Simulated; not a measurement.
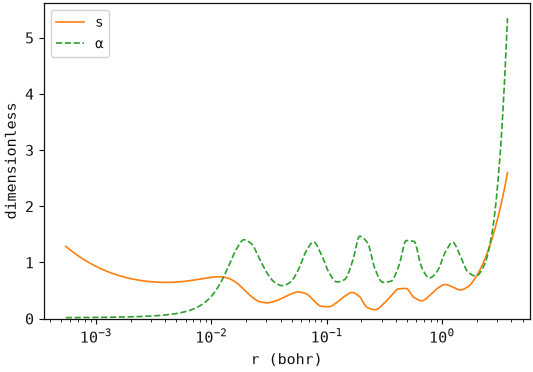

The protactinium ion Pa²⁺ in the configuration [Rn] 5f2 6d1 (both spins equally filled). The calculation used the in-house radial solver at this level: scalar-relativistic Kohn-Sham, r2SCAN, spin-polarised, spherical densities, finite nucleus.

The plot shows the reduced density gradient s and the kinetic indicator α = (τ − τW)/τunif, the ingredients of GGAs and meta-GGAs.

What does the plot show?

Answer. s starts near 1.29 at the inner end, has maxima between the shells at r = 0.012 bohr (0.74), 0.056 bohr (0.47), 0.17 bohr (0.47), 0.49 bohr (0.54) and 1.1 bohr (0.61), and grows in the tail, to 2.6 at 3.7 bohr. α peaks at r = 0.019 bohr (1.4), 0.077 bohr (1.4), 0.19 bohr (1.5), 0.49 bohr (1.4) and 1.2 bohr (1.4), where shells overlap, and is small where one s orbital dominates. In the tail α rises again, to 5.3 at the end, as it does where the highest occupied level has l > 0.

Cost: the run behind this needed 0.42 s of wall time on one thread (processor not recorded).
